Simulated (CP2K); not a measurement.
# One shape, several levels: doublet SiH3

Wanted: a comparison of 4 runs (UB3LYP/6-31G*, AM1, PM6, GFN1-xTB) of doublet SiH3. 

Program for the calculation: CP2K 2026.2.

5 further runs of the same task are left out: 1 that didn't finish, 4 set aside as unsound or not needed.

**1. The system as given**

SiH3: 4 atoms, total charge 0, spin state doublet. As SMILES of the parent species, `[SiH3-]`. The shape is that of a PBE0-D4/def2-TZVPD optimisation. That shape belongs to the parent species and isn't relaxed for this state.

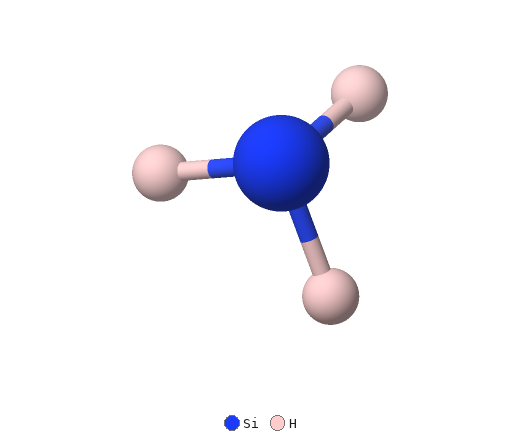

The structure, seen from a chosen angle (silicon blue, hydrogen pink).

**2. A single-point energy at UB3LYP/6-31G(d) (spherical functions) (run 1)**

calc.inp

```
&FORCE_EVAL
   METHOD QS
   &DFT
      BASIS_SET_FILE_NAME ./6_31gs.basis
      POTENTIAL_FILE_NAME POTENTIAL
      MULTIPLICITY 2
      LSD T
      &QS
         METHOD GAPW
         EPS_DEFAULT 1.0E-10
      &END QS
      &MGRID
         CUTOFF 280
         REL_CUTOFF 50
         NGRIDS 4
      &END MGRID
      # no periodic images
      &POISSON
         PERIODIC NONE
         POISSON_SOLVER WAVELET
      &END POISSON
      # self-consistent field
      &SCF
         SCF_GUESS ATOMIC
         EPS_SCF 1.0E-07
         MAX_SCF 150
         ADDED_MOS 3
         &DIAGONALIZATION
            ALGORITHM STANDARD
         &END DIAGONALIZATION
         &MIXING
            METHOD DIRECT_P_MIXING
            ALPHA 0.4
         &END MIXING
      &END SCF
      &XC
         &XC_FUNCTIONAL
            &HYB_GGA_XC_B3LYP
            &END HYB_GGA_XC_B3LYP
         &END XC_FUNCTIONAL
         &HF
            FRACTION 0.2
            &SCREENING
               EPS_SCHWARZ 1.0E-10
            &END SCREENING
            &MEMORY
               MAX_MEMORY 1050
            &END MEMORY
         &END HF
      &END XC
      # extra output
      &PRINT
         &MOMENTS
            PERIODIC F
            REFERENCE COM
            MAX_MOMENT 1
         &END MOMENTS
         &MO ON
            ENERGIES T
            OCCUPATION_NUMBERS T
            NDIGITS 6
            &EACH
               QS_SCF 0
            &END EACH
            ADD_LAST NUMERIC
         &END MO
         &LOWDIN ON
         &END LOWDIN
         &HIRSHFELD OFF
         &END HIRSHFELD
      &END PRINT
   &END DFT
   &SUBSYS
      &CELL
         ABC 12 12 12
         PERIODIC NONE
      &END CELL
      &COORD
         Si     6.603750     6.235050     5.602050
         H      6.490650     6.908050     6.988850
         H      5.765550     5.002050     6.009750
         H      5.396250     6.997950     5.011150
      &END COORD
      &KIND Si
         BASIS_SET 6-31Gs
         POTENTIAL ALL
         LEBEDEV_GRID 194
         RADIAL_GRID 100
      &END KIND
      &KIND H
         BASIS_SET 6-31Gs
         POTENTIAL ALL
         LEBEDEV_GRID 194
         RADIAL_GRID 100
      &END KIND
   &END SUBSYS
&END FORCE_EVAL
&GLOBAL
   PROJECT calc
   RUN_TYPE ENERGY
   PRINT_LEVEL MEDIUM
&END GLOBAL
```

Started as:

```bash
$ OMP_NUM_THREADS=1 cp2k.psmp -i calc.inp > calc.out 2>&1
```

The log of the run:

```text
CP2K| version string:                                       CP2K version 2026.2
[...]
 GLOBAL| Method name                                                        CP2K
[...]
 GLOBAL| Run type                                                         ENERGY
[...]
 DFT| Spin unrestricted (spin-polarized) Kohn-Sham calculation               UKS
 DFT| Multiplicity                                                             2
[...]
 DFT| Charge                                                                   0
[...]
 FUNCTIONAL| HYB_GGA_XC_B3LYP:
[...]
 QS| Method:                                                                GAPW
[...]
 QS| Density cutoff [a.u.]:                                                140.0
[...]
 QS| Relative density cutoff [a.u.]:                                        25.0
[...]
                             - Atoms:                                          4
[...]
                             - Spherical basis functions:                     24
[...]
 Number of electrons:                                                          9
[...]
     1 P_Mix/Diag. 0.40E+00    6.0     0.16990920      -291.1370448422 -2.91E+02
[...]
    14 DIIS/Diag.  0.95E-08    4.9     0.00000002      -291.2101581307  1.99E-12
  *** SCF run converged in    14 steps ***
[...]
  Overlap energy of the core charge distribution:               0.00000002170383
  Self energy of the core charge distribution:               -129.89182912133572
  Core Hamiltonian energy:                                   -160.50360727434457
  Hartree energy:                                              36.05462591232720
  Exchange-correlation energy:                                 -5.45627083628617
  Hartree-Fock Exchange energy:                                -4.26539067799184
[...]
  Ideal and single determinant S**2 :                    0.750000       0.750997
[...]
                     Mulliken Population Analysis
 #  Atom  Element  Kind  Atomic population (alpha,beta) Net charge  Spin moment
       1     Si       1         7.376358     6.490075     0.133567     0.886283
       2     H        2         0.541218     0.503326    -0.044543     0.037892
       3     H        2         0.541208     0.503304    -0.044512     0.037903
       4     H        2         0.541217     0.503295    -0.044511     0.037922
 # Total charge and spin        9.000000     8.000000    -0.000000     1.000000
[...]
  Dipole moment [Debye]
    X=  0.8692616E+00 Y= -0.8166970E-01 Z= -0.4844737E+00  Total=      0.9984991
 ENERGY| Total FORCE_EVAL ( QS ) energy [hartree]           -291.210158130705906
[...]
```

Run time: 74 s. Hardware: 1 thread of Intel Xeon 6975P-C (Granite Rapids), shared host; peak memory 1.1 GiB.

**3. The energy at AM1 (run 2)**

mol.inp

```
&GLOBAL
  PROJECT mol
  RUN_TYPE ENERGY
  PRINT_LEVEL MEDIUM
&END GLOBAL

&FORCE_EVAL
  METHOD Quickstep
  &DFT
    MULTIPLICITY 2
    UKS T
    &QS
      METHOD AM1
      EPS_DEFAULT 1.0E-10
      &SE
        &COULOMB
          CUTOFF [angstrom] 50
          RC_RANGE [angstrom] 0
        &END COULOMB
        &EXCHANGE
          CUTOFF [angstrom] 50
          RC_RANGE [angstrom] 0
        &END EXCHANGE
      &END SE
    &END QS
    &POISSON
      PERIODIC NONE
      POISSON_SOLVER ANALYTIC
    &END POISSON
    &SCF
      SCF_GUESS ATOMIC
      EPS_SCF 1.0E-06
      MAX_SCF 80
      ADDED_MOS 8
      &DIAGONALIZATION
        ALGORITHM STANDARD
      &END DIAGONALIZATION
      &MIXING
        METHOD DIRECT_P_MIXING
        ALPHA 0.4
      &END MIXING
    &END SCF
    &PRINT
      &MOMENTS
        PERIODIC F
        REFERENCE COM
        MAX_MOMENT 1
      &END MOMENTS
      &MO ON
        ENERGIES T
        OCCUPATION_NUMBERS T
        NDIGITS 6
        &EACH
          QS_SCF 0
        &END EACH
        ADD_LAST NUMERIC
      &END MO
      &HIRSHFELD OFF
      &END HIRSHFELD
    &END PRINT
  &END DFT
  &SUBSYS
    &CELL
      ABC 17.2 18 18
      PERIODIC NONE
    &END CELL
    &COORD
      SCALED T
      Si   0.53510174   0.51305833   0.47789167
      H    0.52852616   0.55044722   0.55493611
      H    0.48636919   0.44455833   0.50054167
      H    0.46489826   0.55544167   0.44506389
    &END COORD
  &END SUBSYS
&END FORCE_EVAL
```

Started as:

```bash
$ OMP_NUM_THREADS=1 cp2k.psmp -i mol.inp > mol.out 2>&1
```

The log of the run:

```text
CP2K| version string:                                       CP2K version 2026.2
[...]
 GLOBAL| Method name                                                        CP2K
[...]
 GLOBAL| Run type                                                         ENERGY
[...]
 *** WARNING in qs_environment.F:2191 :: More ADDED_MOs requested for beta ***
 *** spin than available.                                                  ***
 *** WARNING in qs_environment.F:2210 :: More added MOs requested than     ***
 *** available. The full set of unoccupied MOs will be used. Use           ***
 *** 'ADDED_MOS -1' to always use all available MOs and to get rid of this ***
[...]
                             - Atoms:                                          4
[...]
                             - Spherical basis functions:                      7
[...]
 Number of electrons:                                                          4
[...]
     1 P_Mix/Diag. 0.40E+00    0.0     0.40091017        -3.3408039239 -3.34E+00
[...]
    15 DIIS/Diag.  0.27E-06    0.0     0.00000067        -4.5238069773 -9.83E-12
  *** SCF run converged in    15 steps ***
  Core-core repulsion energy [eV]:                            107.16666790296362
  Core Hamiltonian energy [eV]:                              -164.22618121514591
  Two-electron integral energy [eV]:                         -132.07906967911873
  Electronic energy [eV]:                                    -230.26571605470525
  Total energy [eV]:                                         -123.09904815174164
  Atomic reference energy [eV]:                               124.66932702632670
  Heat of formation [kcal/mol]:                                36.21149396581917
[...]
 SE_DIPOLE| Moment [Debye]         -0.80034748       0.07522229       0.44625885
 SE_DIPOLE| Derivative [a.u.]       0.00000000       0.00000000       0.00000000
 ENERGY| Total FORCE_EVAL ( QS ) energy [hartree]             -4.523806977280291
[...]
```

Run time: 0.91 s. Hardware: 1 thread of Intel Xeon 6975P-C (Granite Rapids), shared host; peak memory 0.19 GiB.

Run 3 isn't shown in full; the table further down has it.

**4. A single-point energy at GFN1-xTB (run 4)**

job.inp

```
&FORCE_EVAL
    METHOD Quickstep
    &DFT
        MULTIPLICITY 2
        SPIN_POLARIZED T
        # Quickstep
        &QS
            METHOD XTB
            EPS_DEFAULT 1.0E-10
            &XTB
                GFN_TYPE TBLITE
                &TBLITE
                    METHOD GFN1
                &END TBLITE
                CHECK_ATOMIC_CHARGES F
            &END XTB
        &END QS
        &POISSON
            PERIODIC NONE
            POISSON_SOLVER ANALYTIC
        &END POISSON
        &SCF
            SCF_GUESS ATOMIC
            EPS_SCF 1.0E-06
            MAX_SCF 150
            ADDED_MOS 2
            &DIAGONALIZATION
                ALGORITHM STANDARD
            &END DIAGONALIZATION
            &MIXING
                METHOD DIRECT_P_MIXING
                ALPHA 0.4
            &END MIXING
            &SMEAR ON
                METHOD FERMI_DIRAC
                ELECTRONIC_TEMPERATURE [K] 300
                FIXED_MAGNETIC_MOMENT 1.0
            &END SMEAR
        &END SCF
        &PRINT
            &MOMENTS
                PERIODIC F
                REFERENCE COM
                MAX_MOMENT 1
            &END MOMENTS
            &MO ON
                ENERGIES T
                OCCUPATION_NUMBERS T
                NDIGITS 6
                &EACH
                    QS_SCF 0
                &END EACH
                ADD_LAST NUMERIC
            &END MO
            &HIRSHFELD OFF
            &END HIRSHFELD
        &END PRINT
    &END DFT
    &SUBSYS
        &CELL
            ABC 11.2 12 12
            PERIODIC NONE
        &END CELL
        &COORD
            Si     6.203750     6.235050     5.602050
            H      6.090650     6.908050     6.988850
            H      5.365550     5.002050     6.009750
            H      4.996250     6.997950     5.011150
        &END COORD
    &END SUBSYS
&END FORCE_EVAL
&GLOBAL
    PROJECT job
    RUN_TYPE ENERGY
    PRINT_LEVEL MEDIUM
&END GLOBAL
```

Started as:

```bash
$ OMP_NUM_THREADS=1 cp2k.psmp job.inp > job.out
```

The log of the run:

```text
CP2K| version string:                                       CP2K version 2026.2
[...]
 GLOBAL| Method name                                                        CP2K
[...]
 GLOBAL| Run type                                                         ENERGY
[...]
                             - Atoms:                                          4
[...]
                             - Spherical basis functions:                     15
[...]
 Number of electrons:                                                          4
[...]
  *** SCF run converged in     9 steps ***
[...]
  Fermi energy:                                                -0.32141568347522
[...]
 TB_DIPOLE| Moment [Debye]          0.75718204      -0.07117639      -0.42203280
 TB_DIPOLE| Derivative [a.u.]       0.00000000       0.00000000       0.00000000
[...]
 ENERGY| Total FORCE_EVAL ( QS ) energy [hartree]             -3.372903036601098
[...]
```

It took 0.91 s on 1 thread of Intel Xeon 6975P-C (Granite Rapids), shared host; peak memory 0.19 GiB.

**5. The series**

| run | level | scheme | SCF convergence threshold | energy (Eh) | dipole moment (D) | HOMO energy (eV) | LUMO energy (eV) | wall time |
| --- | --- | --- | --- | --- | --- | --- | --- | --- |
| 1 | UB3LYP/6-31G* (spherical functions) | GAPW | 1e-07 | -291.210158 | 1.00 | -7.31 | -4.11 | 74 s |
| 2 | AM1 | – | 1e-06 | -4.523807 | 0.92 | -10.02 | -0.75 | 0.91 s |
| 3 | PM6 | – | 1e-06 | -4.077728 | 0.99 | -8.26 | – | 0.93 s |
| 4 | GFN1-xTB | – | 1e-06 | -3.372903 | 0.87 | -10.14 | -9.54 | 0.91 s |

**6. What came out**

| quantity | value |
| --- | --- |
| run 4: total energy | -3.37290 Eh |
| run 4: dipole moment (from atomic charges alone) | 0.87 D |
| run 4: HOMO energy (highest over α and β) | -10.14 eV |
| run 4: LUMO energy (lowest over α and β) | -9.54 eV |
| run 4: dispersion energy | -1.39 kJ/mol |

In words: The dipole moment (its size) runs from 0.87 D (GFN1-xTB) to 1.00 D (UB3LYP/6-31G*). The two ends differ in method and basis and Hamiltonian. Some of these are taken from atomic charges alone. Force-field and semi-empirical energies have zeros of their own, so their totals don't compare. All runs together took 77 s, the longest 74 s.
